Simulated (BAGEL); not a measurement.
# GaSiH5O (SMILES [SiH3][O][GaH2]) at B3LYP/6-31G(d) (density fitting with svp-jkfit, spherical functions, property bond stretch)

What is the energy change on altering one bond length of GaSiH5O at B3LYP/6-31G* (density fitting with svp-jkfit, spherical functions, property bond stretch)? 

The results are computed with BAGEL 1.2.2.

## 1. The system as given

The species is GaSiH5O (8 atoms), meant as a singlet with charge 0. As SMILES, `[SiH3][O][GaH2]`. Geometry: a GFN2-xTB relaxation, a rough one for these elements and not checked as a minimum. This is one conformer, not always the lowest.

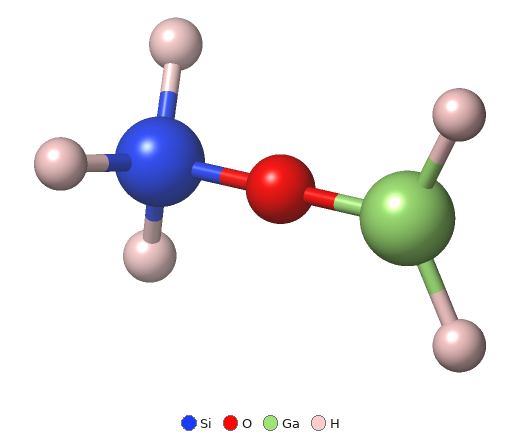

Viewed from a chosen angle; silicon blue, oxygen red, gallium green, hydrogen pink.

## 2. A single-point energy at B3LYP/6-31G(d) (density fitting with svp-jkfit, spherical functions, property bond stretch)

File input.json:

```json
{ "bagel" : [

{
  "title" : "molecule",
  "basis" : "6-31gs.json",
  "df_basis" : "svp-jkfit",
  "angstrom" : true,
  "geometry" : [
    { "atom" : "Si", "xyz" : [   -0.832010,    1.124310,   -0.506030 ] },
    { "atom" : "O", "xyz" : [    0.087620,   -0.117080,    0.047940 ] },
    { "atom" : "Ga", "xyz" : [    1.051840,   -1.423360,    0.638960 ] },
    { "atom" : "H", "xyz" : [   -2.071700,    0.538850,   -1.020740 ] },
    { "atom" : "H", "xyz" : [   -0.056520,    1.782820,   -1.559570 ] },
    { "atom" : "H", "xyz" : [   -1.072240,    2.005450,    0.639700 ] },
    { "atom" : "H", "xyz" : [    2.559840,   -1.145430,    0.847470 ] },
    { "atom" : "H", "xyz" : [    0.333180,   -2.765560,    0.912270 ] }
  ]
},
{
  "title" : "ks",
  "xc_func" : "b3lyp"
},
{
  "title" : "print",
  "file" : "orbitals.molden",
  "orbitals" : true
}

]}
```

The basis set 6-31G* is read from a file made from the Basis Set Exchange's data (not shown).

Started as:

```sh
BAGEL_NUM_THREADS=1 BAGEL input.json > input.out
```

Output:

```text
* using 1 threads per process

  ===============================================================
  ===============================================================

  *** Geometry ***

  { "atom" : "Si", "xyz" : [     -1.572271,      2.124638,     -0.956258 ] },
  { "atom" : "O", "xyz" : [      0.165578,     -0.221249,      0.090593 ] },
  { "atom" : "Ga", "xyz" : [      1.987690,     -2.689761,      1.207459 ] },
  { "atom" : "H", "xyz" : [     -3.914946,      1.018279,     -1.928919 ] },
  { "atom" : "H", "xyz" : [     -0.106807,      3.369042,     -2.947160 ] },
  { "atom" : "H", "xyz" : [     -2.026240,      3.789751,      1.208858 ] },
  { "atom" : "H", "xyz" : [      4.837397,     -2.164549,      1.601486 ] },
  { "atom" : "H", "xyz" : [      0.629619,     -5.226151,      1.723940 ] },

  Number of auxiliary basis functions:      561

  Since a DF basis is specified, we compute 2- and 3-index integrals:
    o Being stored without compression. Storage requirement is 0.025 GB

  Number of basis functions:       74
  Number of electrons      :       58

    * METHOD: MOLECULE                             0.33

  *** Kohn-Sham DFT ***

    * Removing 12407 points whose weight is below 1.00e-10
    * Grid points: 106841

  === Nuclear Repulsion ===
   241.8582313581

       - DIIS with orbital gradients will be used.

  === KS iteration (b3lyp / 6-31gs.json) ===
      0      -2220.64840663          0.11721485           0.45
      1      -1957.16391903          0.20522637           0.41
      2      -2082.19974957          0.11848605           0.41
      3      -2173.91049346          0.17378398           0.41
      4      -2279.05631175          0.11336975           0.40
      5      -2199.76965101          0.17955910           0.40
      6      -2195.71241464          0.19351202           0.41
      7      -2169.98965282          0.27038019           0.41
      8      -2171.64150362          0.15999478           0.41
      9      -2291.45350857          0.04008975           0.41
     10      -2292.21856256          0.02091696           0.41
     11      -2292.32115559          0.00900350           0.40
     12      -2292.37622779          0.00166147           0.40
     13      -2292.37717145          0.00101011           0.40
     14      -2292.37741298          0.00008847           0.41
     15      -2292.37741887          0.00001762           0.40
     16      -2292.37741899          0.00000572           0.39
     17      -2292.37741899          0.00000587           0.39
     18      -2292.37741900          0.00000068           0.40
     19      -2292.37741900          0.00000018           0.40
     20      -2292.37741900          0.00000003           0.40
     21      -2292.37741900          0.00000002           0.40
     22      -2292.37741900          0.00000000           0.40
    * SCF iteration converged.

    * Permanent dipole moment:
           (   -0.056016,     0.074738,    -0.040351) a.u.

    * METHOD: KS                                   9.79

    * METHOD: PRINT                                0.01

  ===============================================================
```

It took 11 s on 1 thread of Intel Xeon Platinum 8488C (Sapphire Rapids), shared host; peak memory 0.43 GiB.

## 3. The distorted shape: a single-point energy at B3LYP/6-31G(d) (density fitting with svp-jkfit, spherical functions, property bond stretch)

File input.json:

```json
{ "bagel" : [

{
  "title" : "molecule",
  "basis" : "6-31gs.json",
  "df_basis" : "svp-jkfit",
  "angstrom" : "true",
  "geometry" : [
    { "atom" : "Si", "xyz" : [      -0.400824,       1.929611,      -0.670012 ] },
    { "atom" : "O", "xyz" : [       0.518806,       0.688221,      -0.116042 ] },
    { "atom" : "Ga", "xyz" : [       1.483026,      -0.618059,       0.474978 ] },
    { "atom" : "H", "xyz" : [      -1.640514,       1.344151,      -1.184722 ] },
    { "atom" : "H", "xyz" : [       0.374666,       2.588121,      -1.723552 ] },
    { "atom" : "H", "xyz" : [      -0.641054,       2.810751,       0.475718 ] },
    { "atom" : "H", "xyz" : [       2.991026,      -0.340129,       0.683488 ] },
    { "atom" : "H", "xyz" : [       0.333180,      -2.765560,       0.912270 ] }
  ]
},

{ "title" : "ks", "xc_func" : "b3lyp" },

{ "title" : "print", "file" : "orbitals.molden", "orbitals" : "true" }

]}
```

The basis set 6-31G* is read from a file made from the Basis Set Exchange's data (not shown).

Started as:

```sh
BAGEL_NUM_THREADS=1 BAGEL input.json > input.out
```

Output:

```text
* using 1 threads per process

  ===============================================================
  ===============================================================

  *** Geometry ***

  { "atom" : "Si", "xyz" : [     -0.757448,      3.646436,     -1.266139 ] },
  { "atom" : "O", "xyz" : [      0.980401,      1.300549,     -0.219288 ] },
  { "atom" : "Ga", "xyz" : [      2.802513,     -1.167962,      0.897578 ] },
  { "atom" : "H", "xyz" : [     -3.100122,      2.540077,     -2.238800 ] },
  { "atom" : "H", "xyz" : [      0.708016,      4.890840,     -3.257041 ] },
  { "atom" : "H", "xyz" : [     -1.211416,      5.311550,      0.898977 ] },
  { "atom" : "H", "xyz" : [      5.652220,     -0.642751,      1.291605 ] },
  { "atom" : "H", "xyz" : [      0.629619,     -5.226151,      1.723940 ] },

  Number of auxiliary basis functions:      561

  Since a DF basis is specified, we compute 2- and 3-index integrals:
    o Being stored without compression. Storage requirement is 0.025 GB

  Number of basis functions:       74
  Number of electrons      :       58

    * METHOD: MOLECULE                             0.33

  *** Kohn-Sham DFT ***

    * Removing 11898 points whose weight is below 1.00e-10
    * Grid points: 107350

  === Nuclear Repulsion ===
   237.2143104383

       - DIIS with orbital gradients will be used.

  === KS iteration (b3lyp / 6-31gs.json) ===
      0      -2219.89531610          0.11662279           0.45
      1      -1959.53576774          0.20383439           0.39
      2      -2085.01860415          0.14838945           0.38
      3      -2273.73521266          0.12762518           0.38
      4      -2208.69569154          0.19994266           0.40
      5      -2286.85850907          0.07733895           0.41
      6      -2219.52147816          0.17376777           0.38
      7      -2209.94467497          0.19491921           0.38
      8      -2267.32049697          0.11061571           0.38
      9      -2289.16208561          0.06666175           0.41
     10      -2292.21618819          0.01376672           0.40
     11      -2292.27085494          0.00671604           0.40
     12      -2292.29342626          0.00366873           0.38
     13      -2292.30051390          0.00252012           0.38
     14      -2292.30386558          0.00023304           0.38
     15      -2292.30390237          0.00008102           0.38
     16      -2292.30390538          0.00001203           0.41
     17      -2292.30390543          0.00000436           0.40
     18      -2292.30390543          0.00000383           0.40
     19      -2292.30390544          0.00000212           0.41
     20      -2292.30390544          0.00000014           0.41
     21      -2292.30390544          0.00000011           0.40
     22      -2292.30390544          0.00000003           0.39
     23      -2292.30390544          0.00000001           0.43
    * SCF iteration converged.

    * Permanent dipole moment:
           (   -0.366752,    -0.592027,     0.105882) a.u.

    * METHOD: KS                                  10.07

    * METHOD: PRINT                                0.01

  ===============================================================
```

Run time: 11 s. Hardware: 1 thread of Intel Xeon Platinum 8488C (Sapphire Rapids), shared host; peak memory 0.43 GiB.

## 4. Summary of results

At B3LYP/6-31G* (density fitting with svp-jkfit, spherical functions, property bond stretch):

| quantity | value |
| --- | --- |
| run 1, B3LYP/6-31G*: total energy | -2292.37742 Eh |
| run 1, B3LYP/6-31G*: dipole moment | 0.26 D |
| run 1, B3LYP/6-31G*: HOMO energy | -7.55 eV |
| run 1, B3LYP/6-31G*: LUMO energy | -1.43 eV |
| run 1, B3LYP/6-31G*: HOMO–LUMO gap | 6.12 eV |
| distorted shape: total energy | -2292.30391 Eh |
| distorted shape: dipole moment | 1.79 D |
| distorted shape: HOMO energy | -6.79 eV |
| distorted shape: LUMO energy | -2.11 eV |
| distorted shape: HOMO–LUMO gap | 4.68 eV |
| energy change with the Ga3–H8 bond stretched from 1.547 to 2.475 Å | 2.000 eV |

What this shows: With the Ga3–H8 bond stretched from 1.547 to 2.475 Å the energy rises by 2.00 eV (46 kcal/mol). The first shape isn't relaxed at this level, so the change isn't measured from a minimum.
